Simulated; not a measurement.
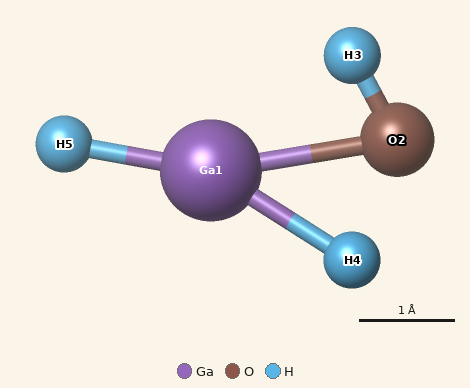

Fig. 1: The starting structure (ball-and-stick view, seen on its broad side; atoms are numbered from 1 in the order of the input). Sticks mark near contacts. Bond lengths as drawn: Ga–H 1.57 to 1.77 Å, Ga–O 1.99 Å and H–O 1.01 Å.

**Run report: GaH$_{3}$O, geometry relaxation**

- system: GaH$_{3}$O
- method: RKS PBE0/def2-mTZVP

The input holds or restrains some coordinates. It belongs to a series of runs on one base structure; here: pulled along the bonds that form and break, towards end A. Figures and captions count atoms from 1; the log counts them from 0 in places.

Input file
```yaml
crystal:
  periodic: [false, false, false]
  atoms:
    - { symbol: Ga, position_ang: [0.0, 0.0, 0.0] }
    - { symbol: O, position_ang: [1.2796, 0.0, 1.524] }
    - { symbol: H, position_ang: [0.3701, -0.2814, 1.8612] }
    - { symbol: H, position_ang: [1.7552, 0.0, 0.2282] }
    - { symbol: H, position_ang: [-1.3596, 0.0, -0.785] }
basis:
  gaussian: { orbitals: def2-mTZVP }
hamiltonian:
  xc: pbe0
relax:
  f_tol: 0.15
  max_steps: 25
  restrain:
    - { distance: [1, 3], at: 2.21, k: 30.0 }
    - { distance: [0, 1], at: 1.79, k: 30.0 }
    - { distance: [0, 3], at: 1.57, k: 30.0 }
```

Run as:
```bash
dft run input.yaml --threads 1 --pin off --max-ram 2048MiB --backend cpu --events-out ev --progress --plain --runs-dir out
```

What the program printed
```
The last accepted step is kept in [file] (removed where the run ends without a failure and the disk answers)
Engine: dft, aarch64-unknown-linux-gnu
Functional definition: PBE0
  parameter a = 0.25
  parameter kappa = 0.804
  parameter beta = 0.06672455060314922
  exchange = (1 - a)*pbe_x(kappa = kappa, mu = beta*pi^2/3) + a*exact_x
  correlation = pbe_c(beta = beta)
695 factors; integrals over basis functions are off by at most 7.6e-4 eV
mean field evaluation 1: about -54453.4939 eV, gradient 6.5e1 eV
mean field evaluation 2: about -54349.1198 eV, gradient 1.9e2 eV
mean field evaluation 4: about -54460.4299 eV, gradient 1.4e1 eV
mean field evaluation 8: about -54460.9025 eV, gradient 4.2e-1 eV
mean field evaluation 16: about -54460.9031 eV, gradient 8.6e-5 eV
mean field -54460.90309129 eV, -2001.4012736790 hartree, gradient 6.1e-6 eV, S^2 0.000000; 0 other end points of the search recorded, 0 dependent functions left out
the calculation of the forces begins
reference -54460.90311579 eV, -2001.4012745794 hartree; 21, 21 occupied and 48, 48 virtual orbitals, 695 factors
relax step   1: F+E_penalty+E_count = -54460.90309129 eV  Δ(F+E_penalty+E_count) = +0.000e0 eV  max|allowed force component| = 3.211e0 eV/Å  E_restraint = 11.52505763 eV  max|allowed force component, restraints' pulls added| = 2.601e1 eV/Å  Δτ_max = 0.0000 Å  (29 SCF iters, accepted)
  distance O 1 - H 3 = 1.3803 Å
  distance Ga 0 - O 1 = 1.9900 Å
  distance Ga 0 - H 3 = 1.7700 Å
these checks for a lower state are left out or cut short: starts, cluster_reference, orbital_swaps, neighbouring_geometries, increment
695 factors; integrals over basis functions are off by at most 5.2e-4 eV
mean field -54462.35090349 eV, -2001.4544797961 hartree, gradient 2.0e-5 eV, S^2 0.000000; 0 other end points of the search recorded, 0 dependent functions left out
the calculation of the forces begins
reference -54462.35092826 eV, -2001.4544807063 hartree; 21, 21 occupied and 48, 48 virtual orbitals, 695 factors
relax step   2: F+E_penalty+E_count = -54462.35090349 eV  Δ(F+E_penalty+E_count) = -1.448e0 eV  max|allowed force component| = 2.916e0 eV/Å  E_restraint = 4.32504344 eV  max|allowed force component, restraints' pulls added| = 1.697e1 eV/Å  Δτ_max = 0.1946 Å  (36 SCF iters, accepted)
  distance O 1 - H 3 = 1.7120 Å
  distance Ga 0 - O 1 = 1.9700 Å
  distance Ga 0 - H 3 = 1.6588 Å
these checks for a lower state are left out or cut short: starts, cluster_reference, orbital_swaps, neighbouring_geometries, increment
695 factors; integrals over basis functions are off by at most 5.9e-4 eV
mean field evaluation 32: about -54463.5063 eV, gradient 5.8e-3 eV
mean field -54463.50628496 eV, -2001.4969392818 hartree, gradient 1.0e-5 eV, S^2 0.000000; 0 other end points of the search recorded, 0 dependent functions left out
the calculation of the forces begins
reference -54463.50630983 eV, -2001.4969401957 hartree; 21, 21 occupied and 48, 48 virtual orbitals, 695 factors
relax step   3: F+E_penalty+E_count = -54463.50628496 eV  Δ(F+E_penalty+E_count) = -1.155e0 eV  max|allowed force component| = 3.352e0 eV/Å  E_restraint = 0.85512022 eV  max|allowed force component, restraints' pulls added| = 7.640e0 eV/Å  Δτ_max = 0.1993 Å  (31 SCF iters, accepted)
  distance O 1 - H 3 = 2.0087 Å
  distance Ga 0 - O 1 = 1.9127 Å
  distance Ga 0 - H 3 = 1.6076 Å
these checks for a lower state are left out or cut short: starts, cluster_reference, orbital_swaps, neighbouring_geometries, increment
695 factors; integrals over basis functions are off by at most 6.1e-4 eV
mean field -54464.73739675 eV, -2001.5421818057 hartree, gradient 1.8e-5 eV, S^2 0.000000; 0 other end points of the search recorded, 0 dependent functions left out
the calculation of the forces begins
reference -54464.73742188 eV, -2001.5421827291 hartree; 21, 21 occupied and 48, 48 virtual orbitals, 695 factors
relax step   4: F+E_penalty+E_count = -54464.73739675 eV  Δ(F+E_penalty+E_count) = -1.231e0 eV  max|allowed force component| = 2.806e0 eV/Å  E_restraint = 0.02529970 eV  max|allowed force component, restraints' pulls added| = 3.185e0 eV/Å  Δτ_max = 0.1903 Å  (29 SCF iters, accepted)
  distance O 1 - H 3 = 2.2169 Å
  distance Ga 0 - O 1 = 1.8293 Å
  distance Ga 0 - H 3 = 1.5799 Å
these checks for a lower state are left out or cut short: starts, cluster_reference, orbital_swaps, neighbouring_geometries, increment
695 factors; integrals over basis functions are off by at most 6.3e-4 eV
mean field -54465.28553616 eV, -2001.5623255574 hartree, gradient 6.7e-6 eV, S^2 0.000000; 0 other end points of the search recorded, 0 dependent functions left out
the calculation of the forces begins
reference -54465.28556203 eV, -2001.5623265082 hartree; 21, 21 occupied and 48, 48 virtual orbitals, 695 factors
relax step   5: F+E_penalty+E_count = -54465.28553616 eV  Δ(F+E_penalty+E_count) = -5.481e-1 eV  max|allowed force component| = 2.787e0 eV/Å  E_restraint = 0.11828304 eV  max|allowed force component, restraints' pulls added| = 1.844e0 eV/Å  Δτ_max = 0.1944 Å  (29 SCF iters, accepted)
  distance O 1 - H 3 = 2.2975 Å
  distance Ga 0 - O 1 = 1.7929 Å
  distance Ga 0 - H 3 = 1.5553 Å
these checks for a lower state are left out or cut short: starts, cluster_reference, orbital_swaps, neighbouring_geometries, increment
695 factors; integrals over basis functions are off by at most 6.0e-4 eV
mean field -54465.31117828 eV, -2001.5632678878 hartree, gradient 1.3e-5 eV, S^2 0.000000; 0 other end points of the search recorded, 0 dependent functions left out
the calculation of the forces begins
reference -54465.31120429 eV, -2001.5632688438 hartree; 21, 21 occupied and 48, 48 virtual orbitals, 695 factors
relax step   6: F+E_penalty+E_count = -54465.31117828 eV  Δ(F+E_penalty+E_count) = -2.564e-2 eV  max|allowed force component| = 1.311e0 eV/Å  E_restraint = 0.07174605 eV  max|allowed force component, restraints' pulls added| = 5.694e-1 eV/Å  Δτ_max = 0.1270 Å  (29 SCF iters, accepted)
  distance O 1 - H 3 = 2.2770 Å
  distance Ga 0 - O 1 = 1.7833 Å
  distance Ga 0 - H 3 = 1.5544 Å
these checks for a lower state are left out or cut short: starts, cluster_reference, orbital_swaps, neighbouring_geometries, increment
695 factors; integrals over basis functions are off by at most 6.3e-4 eV
mean field -54465.34095425 eV, -2001.5643621347 hartree, gradient 8.0e-6 eV, S^2 0.000000; 0 other end points of the search recorded, 0 dependent functions left out
the calculation of the forces begins
reference -54465.34098034 eV, -2001.5643630933 hartree; 21, 21 occupied and 48, 48 virtual orbitals, 695 factors
relax step   7: F+E_penalty+E_count = -54465.34095425 eV  Δ(F+E_penalty+E_count) = -2.978e-2 eV  max|allowed force component| = 1.388e0 eV/Å  E_restraint = 0.06016468 eV  max|allowed force component, restraints' pulls added| = 4.121e-1 eV/Å  Δτ_max = 0.0808 Å  (29 SCF iters, accepted)
  distance O 1 - H 3 = 2.2691 Å
  distance Ga 0 - O 1 = 1.7812 Å
  distance Ga 0 - H 3 = 1.5491 Å
these checks for a lower state are left out or cut short: starts, cluster_reference, orbital_swaps, neighbouring_geometries, increment
695 factors; integrals over basis functions are off by at most 6.3e-4 eV
mean field evaluation 64: about -54465.3286 eV, gradient 3.2e-2 eV
mean field -54465.33941667 eV, -2001.5643056295 hartree, gradient 7.3e-6 eV, S^2 0.000000; 0 other end points of the search recorded, 0 dependent functions left out
the calculation of the forces begins
reference -54465.33944267 eV, -2001.5643065852 hartree; 21, 21 occupied and 48, 48 virtual orbitals, 695 factors
relax step   8: F+E_penalty+E_count = -54465.33941667 eV  Δ(F+E_penalty+E_count) = +1.538e-3 eV  max|allowed force component| = 1.215e0 eV/Å  E_restraint = 0.04455621 eV  max|allowed force component, restraints' pulls added| = 5.698e-2 eV/Å  Δτ_max = 0.0430 Å  (29 SCF iters, accepted)
  distance O 1 - H 3 = 2.2594 Å
  distance Ga 0 - O 1 = 1.7801 Å
  distance Ga 0 - H 3 = 1.5493 Å
```

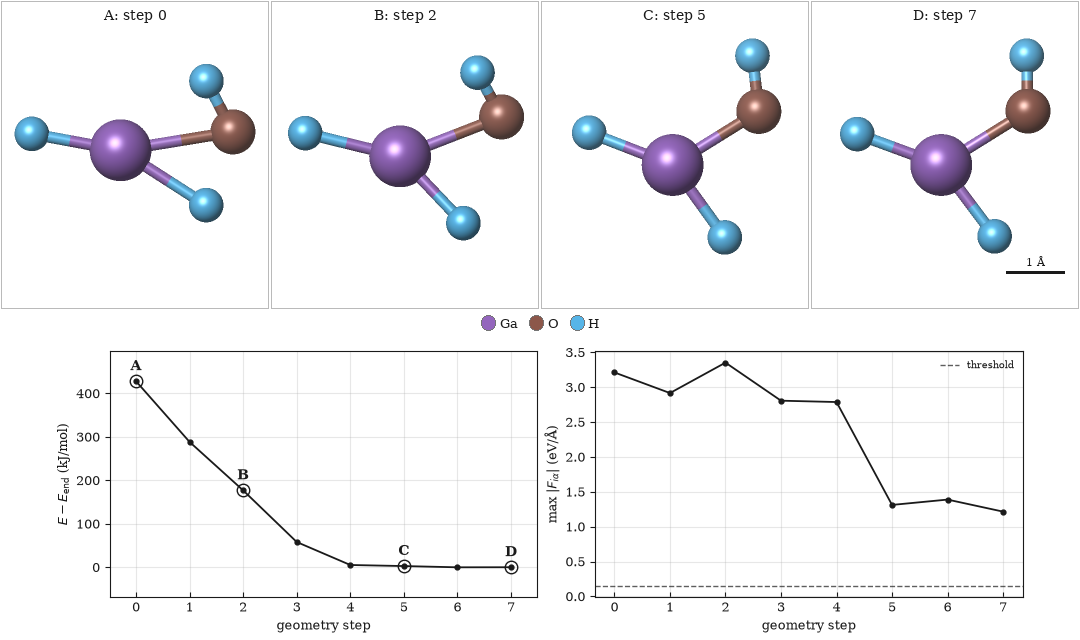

Fig. 2: Frames of the restrained relaxation (ball-and-stick view, seen on its broad side) above the curves, on which the letters mark them (the first geometry is step 0 here and step 1 in the log).

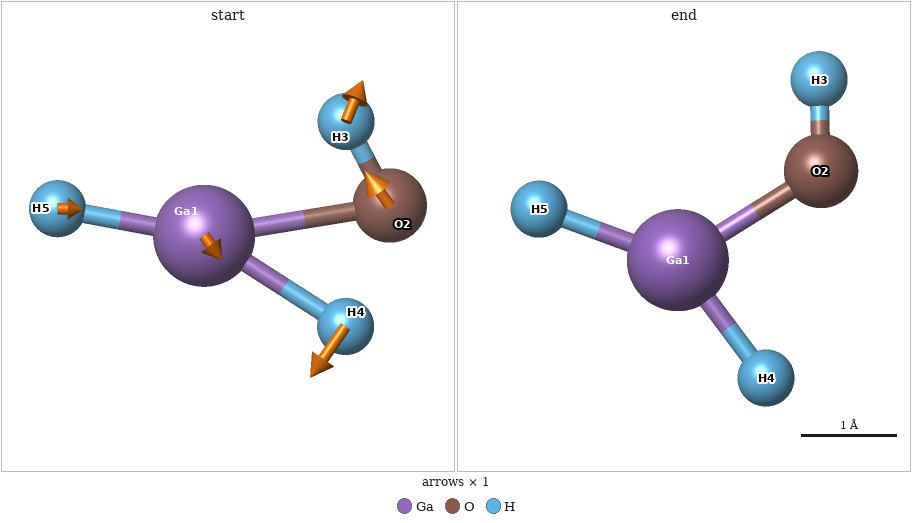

Fig. 3: Before (left) and after (right) the restrained relaxation, at one scale (ball-and-stick view, seen on its broad side). The orange arrows give the displacements, at true length. The energy falls by 428.0 kJ/mol in 7 geometry steps. Largest force component: 3.2 eV/Å at the start, 1.2 eV/Å at the end. H4 moves most after the best rigid fit: 0.66 Å. By element the largest moves are H 0.66 Å, O 0.46 Å, Ga 0.32 Å. Among the contacts that change: Ga1–H4 1.770 → 1.549 Å, Ga1–O2 1.990 → 1.780 Å, O2–H3 1.010 → 0.964 Å, Ga1–H5 1.570 → 1.556 Å. Among the angles that change: Ga1–O2–H3 71.1° → 120.8°, O2–Ga1–H4 42.6° → 85.2°, O2–Ga1–H5 160.0° → 127.9°. (Atoms are counted from 1 in the order of the input.)

```
695 factors; integrals over basis functions are off by at most 6.3e-4 eV
mean field -54465.33941667 eV, -2001.5643056295 hartree, gradient 7.3e-6 eV, S^2 0.000000; 1 other end points of the search recorded, 0 dependent functions left out
the calculation of the forces begins
reference -54465.33944267 eV, -2001.5643065852 hartree; 21, 21 occupied and 48, 48 virtual orbitals, 695 factors
Total energy: -54465.33944267 eV, -2001.5643065852 hartree
Atom 0 at     0.309525    -0.000757    -0.078244 Å, force     0.653310     0.012248     0.111687 eV/Å
Atom 1 at     0.853290    -0.151311     1.610041 Å, force    -0.720093    -0.100947     1.105471 eV/Å
Atom 2 at     0.215124    -0.220000     2.329904 Å, force     0.005229    -0.030000     0.001120 eV/Å
Atom 3 at     1.817997     0.095833    -0.418079 Å, force     0.042680     0.113414    -1.215257 eV/Å
Atom 4 at    -1.150636    -0.005165    -0.615222 Å, force     0.018874     0.005284    -0.003021 eV/Å
Dipole moment:    -0.434316     0.004551    -0.120754 e Å
```

Trajectory as extended XYZ (Å, eV, eV/Å), 8 frames, from step=1 to step=8
```
5
Properties=species:S:1:pos:R:3:forces:R:3 step=1 energy=-54460.90309
Ga    0.0000    0.0000    0.0000    3.2110   0.5639  -3.1041
O     1.2796    0.0000    1.5240   -2.2397   0.3218   2.7604
H     0.3701   -0.2814    1.8612    1.3561  -0.4512   1.4362
H     1.7552    0.0000    0.2282   -1.2014  -0.3908  -1.8712
H    -1.3596    0.0000   -0.7850   -1.1260  -0.0437   0.7788
5
Properties=species:S:1:pos:R:3:forces:R:3 step=2 energy=-54462.35090
Ga    0.1082    0.0094    0.0010    2.9155   0.6293  -1.5002
O     1.1916    0.0220    1.6463   -2.1654   0.4432   0.3668
H     0.3359   -0.3063    1.9081   -0.6578  -0.8626   2.8371
H     1.7666   -0.0058    0.0341   -0.7437  -0.1300  -2.8422
H    -1.3570   -0.0007   -0.7612    0.6514  -0.0798   1.1385
5
Properties=species:S:1:pos:R:3:forces:R:3 step=3 energy=-54463.50629
Ga    0.1943    0.0221    0.0301    1.9522   0.5177  -0.9577
O     1.0919    0.0407    1.7190   -0.3766   0.9754  -1.4445
H     0.2928   -0.3312    1.9787   -2.3549  -1.4617   3.3519
H     1.7898   -0.0103   -0.1639   -0.4982   0.0098  -2.1140
H    -1.3235   -0.0027   -0.7355    1.2775  -0.0411   1.1643
5
Properties=species:S:1:pos:R:3:forces:R:3 step=4 energy=-54464.73740
Ga    0.2773    0.0404    0.0158    0.9870   0.2214  -0.7091
O     0.9850    0.0664    1.7024   -2.8060  -0.9485   0.4324
H     0.2067   -0.3764    2.1228    1.0443   0.6147   0.9415
H     1.8128   -0.0078   -0.3528   -0.2901   0.1126  -1.4400
H    -1.2366   -0.0039   -0.6599    1.0648  -0.0002   0.7751
5
Properties=species:S:1:pos:R:3:forces:R:3 step=5 energy=-54465.28554
Ga    0.3290    0.0283   -0.0515    0.8322  -0.0881  -0.0001
O     0.9092   -0.0916    1.6407   -2.7868  -0.5561   1.9909
H     0.1281   -0.2684    2.2641    1.8436   0.4386  -0.9344
H     1.8296    0.0700   -0.4582   -0.0625   0.1647  -1.1464
H    -1.1506   -0.0197   -0.5668    0.1735   0.0408   0.0901
5
Properties=species:S:1:pos:R:3:forces:R:3 step=6 energy=-54465.31118
Ga    0.3302   -0.0958   -0.0788    0.7097   0.6346   0.0927
O     0.8704   -0.1040    1.6207   -1.2671  -0.4279   1.3114
H     0.1650   -0.2377    2.2808    0.4957   0.1339  -0.1538
H     1.8278    0.1241   -0.4327   -0.0131  -0.1020  -1.2089
H    -1.1481    0.0319   -0.5617    0.0748  -0.2386  -0.0414
5
Properties=species:S:1:pos:R:3:forces:R:3 step=7 energy=-54465.34095
Ga    0.3204   -0.0374   -0.0980    0.5137   0.2451   0.2894
O     0.8350   -0.1195    1.6053   -0.8165  -0.2657   1.3880
H     0.2145   -0.2385    2.3446    0.2026   0.0868  -0.4121
H     1.8286    0.1030   -0.4226    0.0369   0.0278  -1.1947
H    -1.1532    0.0110   -0.6009    0.0633  -0.0940  -0.0706
5
Properties=species:S:1:pos:R:3:forces:R:3 step=8 energy=-54465.33942
Ga    0.3095   -0.0008   -0.0782    0.6533   0.0122   0.1117
O     0.8533   -0.1513    1.6100   -0.7201  -0.1009   1.1055
H     0.2151   -0.2200    2.3299    0.0052  -0.0300   0.0011
H     1.8180    0.0958   -0.4181    0.0427   0.1134  -1.2153
H    -1.1506   -0.0052   -0.6152    0.0189   0.0053  -0.0030
```

Summary

- outcome: converged under the restraints of the input
- total energy: −54465.3394 eV
- mean-field energy: −54465.3394 eV
- largest force (length of the vector) at the end, held atoms and coordinates included: 1.323 eV/Å
- hardware: 1 thread of Arm Neoverse V1, 24 GiB of memory available, shared host
- wall time: 20 s
- peak memory: 0.12 GiB
